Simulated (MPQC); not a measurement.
**SbH2Cl (SMILES [Cl][SbH2]): UB3P86/STO-3G**

What is the energy difference between two shapes of SbH2Cl at UB3P86/STO-3G? 

Program for the calculation: MPQC 2.3.1.

3 further runs of the same task are left out: 1 that didn't finish, 2 set aside as unsound or not needed.

## (1) The molecule

SbH2Cl has 4 atoms, charge 0, and is taken as a singlet. SMILES: `[Cl][SbH2]`. The shape is that of a PBE0-D4/def2-TZVP optimisation.

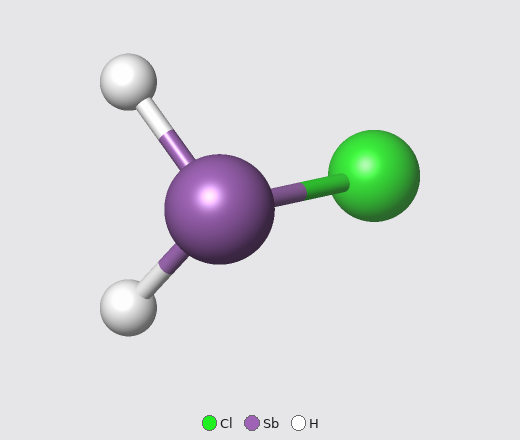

The structure, seen from a chosen angle (chlorine green, antimony purple, hydrogen white).

## (2) A single-point energy at UB3P86/STO-3G

run.in

```
% emacs should use -*- KeyVal -*- mode
molecule<Molecule>: (
    symmetry = auto
    unit = angstrom
    { atoms geometry } = {
        Cl [ -1.784500       0.288700      -0.631500 ]
        Sb [ 0.502100      -0.275300      -0.577600 ]
        H  [ 0.379700      -1.183700       0.868900 ]
        H  [ 0.958300       1.110000       0.319900 ]
    }
)
basis<GaussianBasisSet>: (
    name = "STO-3G"
    molecule = $:molecule
    basisdir = "."
    puream = no
)
mpqc: (
    checkpoint = no
    savestate = no
    restart = no
    do_energy = yes
    do_gradient = no
    optimize = no
    mole<UKS>: (
        molecule = $:molecule
        basis = $:basis
        total_charge = 0
        multiplicity = 1
        memory = 1000000000
        print_evals = yes
        maxiter = 60
        functional<StdDenFunctional>: ( name = "B3P86" )
        integrator<RadialAngularIntegrator>: ( grid = medium )
    )
)
```

The basis set STO-3G is read from a file made from the Basis Set Exchange's data (not shown).

Command:

```bash
$ mpqc run.in > run.out
```

The log of the run:

```text
MPQC: Massively Parallel Quantum Chemistry
[...]
  USCF::init: total charge = 0
[...]
  WARNING: BeckeIntegrationWeight usually uses the atomic maximum
           probability radius, however this is not available for
[...]
  Integrated electron density error = -0.001786934642
  iter     1 energy = -6710.2120442398 delta = 7.57288e-01
[...]
  Integrated electron density error = 0.000021016469
  iter    10 energy = -6715.0196539197 delta = 1.57357e-05
  Integrated electron density error = 0.000021016495
  iter    11 energy = -6715.0196540224 delta = 7.46872e-06
  Integrated electron density error = 0.000021016496
  iter    12 energy = -6715.0196540238 delta = 3.65833e-06
  Integrated electron density error = 0.000021016503
  iter    13 energy = -6715.0196540241 delta = 1.73358e-06
[...]
  <S^2>      = -0.000000
  total scf energy = -6715.0196540241
Value of the MolecularEnergy: -6715.0196540241
[...]
        symmetry = c1
[...]
        nbasis = 40
[...]
      nalpha = 35
      nbeta = 35
[...]
```

It took 4.2 s on 1 thread of AMD EPYC 7B13 (Zen 3), shared host.

## (3) The distorted shape at the same level

job.in

```
% ClH2Sb
molecule<Molecule>: (
   symmetry = auto
   unit = angstrom
   { atoms geometry } = {
      Cl [ -1.812914       0.285099      -0.568345 ]
      Sb [ 0.444412      -0.268769      -0.520855 ]
      H  [ 0.365972      -1.098784       0.889097 ]
      H  [ 0.892235       1.154239       0.333613 ]
   }
)
basis<GaussianBasisSet>: (
   name = "STO-3G"
   molecule = $:molecule
   basisdir = "."
   puream = no
)
mpqc: (
   checkpoint = no
   savestate = no
   restart = no
   do_energy = yes
   do_gradient = no
   optimize = no
   mole<UKS>: (
      molecule = $:molecule
      basis = $:basis
      total_charge = 0
      multiplicity = 1
      memory = 1000000000
      print_evals = yes
      maxiter = 60
      functional<StdDenFunctional>: ( name = "B3P86" )
      integrator<RadialAngularIntegrator>: ( grid = medium )
   )
)
```

The basis set STO-3G is read from a file made from the Basis Set Exchange's data (not shown).

Command:

```bash
$ mpqc job.in > job.out
```

The log of the run:

```text
MPQC: Massively Parallel Quantum Chemistry
[...]
  USCF::init: total charge = 0
[...]
  WARNING: BeckeIntegrationWeight usually uses the atomic maximum
           probability radius, however this is not available for
[...]
  Integrated electron density error = -0.001724811459
  iter     1 energy = -6710.2321476485 delta = 7.57245e-01
[...]
  Integrated electron density error = -0.000003130762
  iter    10 energy = -6715.0187959598 delta = 1.41426e-05
  Integrated electron density error = -0.000003130859
  iter    11 energy = -6715.0187960370 delta = 6.65248e-06
  Integrated electron density error = -0.000003130903
  iter    12 energy = -6715.0187960381 delta = 3.23586e-06
  Integrated electron density error = -0.000003130946
  iter    13 energy = -6715.0187960383 delta = 1.53802e-06
[...]
  <S^2>      = -0.000000
  total scf energy = -6715.0187960383
Value of the MolecularEnergy: -6715.0187960383
[...]
        symmetry = c1
[...]
        nbasis = 40
[...]
      nalpha = 35
      nbeta = 35
[...]
```

Wall time 4.2 s (1 thread of AMD EPYC 7B13 (Zen 3), shared host).

## (4) Outcome

Level: UB3P86/STO-3G.

| quantity | value |
| --- | --- |
| first shape: total energy | -6715.01965 Eh |
| distorted shape: total energy | -6715.01880 Eh |
| energy change with the atoms displaced | 0.023 eV |

What this shows: With the atoms displaced the energy rises by 0.02 eV (0.5 kcal/mol). The first shape isn't relaxed at this level, so the change isn't measured from a minimum. The minimal basis adds a large error of its own. Relativity is left out (first shape) although the molecule holds a heavy atom. Relativity is left out (distorted shape) although the molecule holds a heavy atom.
